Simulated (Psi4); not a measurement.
**O$_{2}$: single-point calculation**

- system: O$_{2}$, multiplicity 3
- method: wB97M-V/def2-TZVPP, UKS (Psi4 1.11)

The geometry was optimised with PBE0/def2-TZVP.

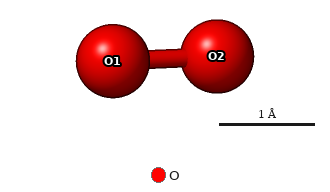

The structure as given in the input (ball-and-stick view, seen at a tilt; atoms are numbered from 1 in the order of the input).

### Input (o2.in)
```
memory 3.3 GB

molecule {
  0 3
  O
  O 1 1.192842
  symmetry c1
}

set {
  reference            uks
  scf_type             df
  dft_radial_points    99
  dft_spherical_points 590
  dft_vv10_postscf     true
}

E = energy("wb97m-v/def2-TZVPP")
print_variables()
```

Launch command:
```bash
psi4 o2.in o2.out -n 2
```

### What the program printed
```
Psi4 1.11 release

   => Loading Basis Set <=

    Name: DEF2-TZVPP
    Role: ORBITAL
    Keyword: BASIS

         ---------------------------------------------------------
                                   SCF
                              UKS Reference
                        2 Threads,   3147 MiB Core
         ---------------------------------------------------------

  ==> Geometry <==

    Molecular point group: c1
    Full point group: D_inf_h

    Geometry (in Angstrom), charge = 0, multiplicity = 3:

       Center              X                  Y                   Z               Mass
    ------------   -----------------  -----------------  -----------------  -----------------
         O            0.000000000000     0.000000000000    -0.596421000000    15.994914619570
         O            0.000000000000     0.000000000000     0.596421000000    15.994914619570

  Running in c1 symmetry.

  Rotational constants: A = ************  B =      1.48142  C =      1.48142 [cm^-1]
  Rotational constants: A = ************  B =  44411.90727  C =  44411.90727 [MHz]
  Nuclear repulsion =   28.392143706274595

  Charge       = 0
  Multiplicity = 3
  Electrons    = 16
  Nalpha       = 9
  Nbeta        = 7

  ==> Algorithm <==

  SCF Algorithm Type is DF.
  DIIS enabled.
  MOM disabled.
  Fractional occupation disabled.
  Guess Type is SAD.
  Energy threshold   = 1.00e-06
  Density threshold  = 1.00e-06
  Integral threshold = 1.00e-12

  ==> Primary Basis <==

  Basis Set: DEF2-TZVPP
    Blend: DEF2-TZVPP
    Number of shells: 22
    Number of basis functions: 62
    Number of Cartesian functions: 72
    Spherical Harmonics?: true
    Max angular momentum: 3

  ==> DFT Potential <==

   => LibXC <=

    Version 7.1.2

   => Composite Functional: WB97M-V <=

    wB97M-V Hyb-GGA Exchange-Correlation Functional

    Deriv               =              1
    GGA                 =           TRUE
    Meta                =           TRUE

    Exchange Hybrid     =           TRUE
    MP2 Hybrid          =          FALSE

   => Exchange-Correlation Functionals <=

    1.0000   wB97M-V exchange-correlation functional

   => Exact (HF) Exchange <=

    0.8500            HF,LR [omega = 0.3000]
    0.1500               HF

   => LibXC Density Thresholds  <==

    XC_HYB_MGGA_XC_WB97M_V:  1.00E-13

   => VV10 Non-Local Parameters <=

    VV10 B              =     6.0000E+00
    VV10 C              =     1.0000E-02

   => Molecular Quadrature <=

    Radial Scheme          =       TREUTLER
    Pruning Scheme         =           NONE
    Nuclear Scheme         =       TREUTLER

    Blocking Scheme        =         OCTREE
    BS radius alpha        =              1
    Pruning alpha          =              1
    Radial Points          =             99
    Spherical Points       =            590
    Total Points           =         110896
    Total Blocks           =            904
    Max Points             =            253
    Max Functions          =             61
    Weights Tolerance      =       1.00E-15

   => Loading Basis Set <=

    Name: (DEF2-TZVPP AUX)
    Role: JKFIT
    Keyword: DF_BASIS_SCF

  ==> Integral Setup <==

  DFHelper Memory: AOs need 0.014 GiB; user supplied 1.856 GiB.
  SCF_SUBTYPE=INCORE selected. In-core MEM_DF algorithm will be used.
  Using in-core AOs.

  ==> MemDFJK: Density-Fitted J/K Matrices <==

    J tasked:                   Yes
    K tasked:                   Yes
    wK tasked:                  Yes
    Omega:                3.000E-01
    Memory [MiB]:              1901
    Algorithm:                 Core
    Schwarz Cutoff:           1E-12
    Mask sparsity (%):       0.0520
    Fitting Condition:        1E-10

   => Auxiliary Basis Set <=

  Basis Set: (DEF2-TZVPP AUX)
    Blend: DEF2-UNIVERSAL-JKFIT
    Number of shells: 50
    Number of basis functions: 154
    Number of Cartesian functions: 186
    Spherical Harmonics?: true
    Max angular momentum: 4

  Cached 100.0% of DFT collocation blocks in 0.449 [GiB].

  Minimum eigenvalue in the overlap matrix is 1.6313776755E-03.
  Reciprocal condition number of the overlap matrix is 3.6987212845E-04.
    Using symmetric orthogonalization.

  ==> Pre-Iterations <==

  SCF Guess: Superposition of Atomic Densities via on-the-fly atomic UHF (no occupation information).

   -------------------------
    Irrep   Nso     Nmo
   -------------------------
     A         62      62
   -------------------------
    Total      62      62
   -------------------------

  VV10: post-SCF option active

  ==> Iterations <==

                           Total Energy        Delta E     RMS |[F,P]|

   @DF-UKS iter SAD:  -149.90377578379372   -1.49904e+02   0.00000e+00
   @DF-UKS iter   1:  -150.39701035960488   -4.93235e-01   3.72293e-03 ADIIS/DIIS
   @DF-UKS iter   2:  -150.41683541673967   -1.98251e-02   1.23948e-03 ADIIS/DIIS
   @DF-UKS iter   3:  -150.41823951369062   -1.40410e-03   1.85133e-04 ADIIS/DIIS
   @DF-UKS iter   4:  -150.41833758181116   -9.80681e-05   3.57309e-05 DIIS
   @DF-UKS iter   5:  -150.41833980930386   -2.22749e-06   1.37440e-05 DIIS
   @DF-UKS iter   6:  -150.41834016328630   -3.53982e-07   1.12207e-06 DIIS
   @DF-UKS iter   7:  -150.41834016766282   -4.37652e-09   6.76308e-08 DIIS
  Energy and wave function converged.

  ==> Computing Non-Self-Consistent VV10 Energy Correction <==

  ==> Post-Iterations <==

   Electrons on quadrature grid:
      Nalpha   =    9.0000000145 ; deviation = 1.446e-08
      Nbeta    =    7.0000000121 ; deviation = 1.205e-08
      Ntotal   =   16.0000000265 ; deviation = 2.652e-08

   @Spin Contamination Metric:   7.724434123E-03
   @S^2 Expected:                2.000000000E+00
   @S^2 Observed:                2.007724434E+00
   @S   Expected:                1.000000000E+00
   @S   Observed:                1.000000000E+00

    Orbital Energies [Eh]
    ---------------------

    Alpha Occupied:

       1A    -19.495569     2A    -19.495459     3A     -1.452016
       4A     -0.964223     5A     -0.686845     6A     -0.686845
       7A     -0.671954     8A     -0.414966     9A     -0.414966

    Alpha Virtual:

      10A      0.269440    11A      0.404350    12A      0.448582
      13A      0.448582    14A      0.502803    15A      0.514828
      16A      0.561701    17A      0.561701    18A      0.818113
      19A      1.304932    20A      1.304932    21A      1.394775
      22A      1.394775    23A      1.711846    24A      1.711846
      25A      1.920344    26A      2.187711    27A      2.187711
      28A      2.203857    29A      2.479267    30A      2.479267
      31A      2.588662    32A      2.822230    33A      2.838210
      34A      2.838210    35A      2.983953    36A      4.328464
      37A      4.652770    38A      4.652770    39A      4.716859
      40A      4.716859    41A      4.981047    42A      4.981047
      43A      5.094165    44A      5.238102    45A      5.238102
      46A      5.799325    47A      5.799325    48A      6.101471
      49A      6.101472    50A      6.323237    51A      6.323238
      52A      6.379680    53A      6.379680    54A      6.430623
      55A      6.494766    56A      6.494766    57A      7.324417
      58A      7.324417    59A      7.551327    60A      8.735988
      61A     43.403901    62A     43.925118

    Beta Occupied:

       1A    -19.465355     2A    -19.465031     3A     -1.395969
       4A     -0.877378     5A     -0.626485     6A     -0.581087
       7A     -0.581087

    Beta Virtual:

       8A     -0.014153     9A     -0.014153    10A      0.296143
      11A      0.418277    12A      0.474413    13A      0.474413
      14A      0.508839    15A      0.549221    16A      0.585328
      17A      0.585328    18A      0.828875    19A      1.341834
      20A      1.341834    21A      1.433616    22A      1.433616
      23A      1.771119    24A      1.771119    25A      1.946355
      26A      2.228039    27A      2.234044    28A      2.234044
      29A      2.565415    30A      2.565415    31A      2.643597
      32A      2.878011    33A      2.911413    34A      2.911413
      35A      3.019044    36A      4.358357    37A      4.704414
      38A      4.704414    39A      4.757682    40A      4.757682
      41A      5.062515    42A      5.062515    43A      5.143915
      44A      5.323972    45A      5.323972    46A      5.866461
      47A      5.866462    48A      6.227183    49A      6.227184
      50A      6.442052    51A      6.442052    52A      6.455839
      53A      6.455839    54A      6.488061    55A      6.567866
      56A      6.567866    57A      7.371851    58A      7.371851
      59A      7.597583    60A      8.783830    61A     43.430990
      62A     43.951416

    Final Occupation by Irrep:
              A
    DOCC [     7 ]
    SOCC [     2 ]
    NA   [     9 ]
    NB   [     7 ]

  @DF-UKS Final Energy:  -150.35062439081898

   => Energetics <=

    Nuclear Repulsion Energy =             28.3921437062745952
    One-Electron Energy =                -262.4572169862284454
    Two-Electron Energy =                  96.0992834468776067
    DFT Exchange-Correlation Energy =     -12.4525494712451099
    Empirical Dispersion Energy =           0.0000000000000000
    VV10 Nonlocal Energy =                  0.0677149135023670
    Total Energy =                       -150.3506243908190072

  UHF NO Occupations:
  HONO-2 :    7  A 1.9985125
  HONO-1 :    8  A 1.0000000
  HONO-0 :    9  A 1.0000000
  LUNO+0 :   10  A 0.0014875
  LUNO+1 :   11  A 0.0014875
  LUNO+2 :   12  A 0.0004989
  LUNO+3 :   13  A 0.0003423

Computation Completed

Properties will be evaluated at   0.000000,   0.000000,   0.000000 [a0]

Properties computed using the SCF density matrix

 Multipole Moments:

 ------------------------------------------------------------------------------------
     Multipole            Electronic (a.u.)      Nuclear  (a.u.)        Total (a.u.)
 ------------------------------------------------------------------------------------

 L = 1.  Multiply by 2.5417464519 to convert [e a0] to [Debye]
 Dipole X            :          0.0000000            0.0000000            0.0000000
 Dipole Y            :          0.0000000            0.0000000            0.0000000
 Dipole Z            :          0.0000000            0.0000000            0.0000000
 Magnitude           :                                                    0.0000000

 ------------------------------------------------------------------------------------

	total time  =         12 seconds =       0.20 minutes

  Variable Map:
  ----------------------------------------------------------------------------
  "CURRENT ENERGY"              =>    -150.350624390819
  "CURRENT REFERENCE ENERGY"    =>    -150.350624390819
  "DD SOLVATION ENERGY"         =>       0.000000000000
  "DFT FUNCTIONAL TOTAL ENERGY" =>    -150.350624390819
  "DFT TOTAL ENERGY"            =>    -150.350624390819
  "DFT VV10 ENERGY"             =>       0.067714913502
  "DFT XC ENERGY"               =>     -12.452549471245
  "GRID ELECTRONS ALPHA"        =>       9.000000014465
  "GRID ELECTRONS BETA"         =>       7.000000012052
  "GRID ELECTRONS TOTAL"        =>      16.000000026517
  "NUCLEAR REPULSION ENERGY"    =>      28.392143706275
  "ONE-ELECTRON ENERGY"         =>    -262.457216986228
  "PCM POLARIZATION ENERGY"     =>       0.000000000000
  "PE ENERGY"                   =>       0.000000000000
  "SCF ITERATION ENERGY"        =>    -150.418340167663
  "SCF ITERATIONS"              =>       7.000000000000
  "SCF TOTAL ENERGY"            =>    -150.350624390819
  "TWO-ELECTRON ENERGY"         =>      96.099283446878
  "XC GRID RADIAL POINTS"       =>      99.000000000000
  "XC GRID SPHERICAL POINTS"    =>     590.000000000000
  "XC GRID TOTAL POINTS"        =>  110896.000000000000

  Array Variable Map:
  ----------------------------------------------------------------------------
  "CURRENT DIPOLE"              =>       0.000000000000 ... 0.000000005858 1 by 3
  "SCF DIPOLE"                  =>       0.000000000000 ... 0.000000005858 1 by 3
  "SCF TOTAL ENERGIES"          =>    -149.903775783794 ... -150.418340167663 1 by 8

    Psi4 run time: 0:00:12.10
```

### Results in brief

```tsv
quantity	value
outcome	converged
total energy	−150.350624 hartree
basis functions	62
⟨S²⟩	2.008
dipole moment	0.00 D
hardware	2 threads of Intel Xeon @ 2.50GHz (Skylake/Cascade Lake), 189 GiB of memory available, shared host
wall time	15 s (CPU time 33 s)
peak memory	0.69 GiB
```
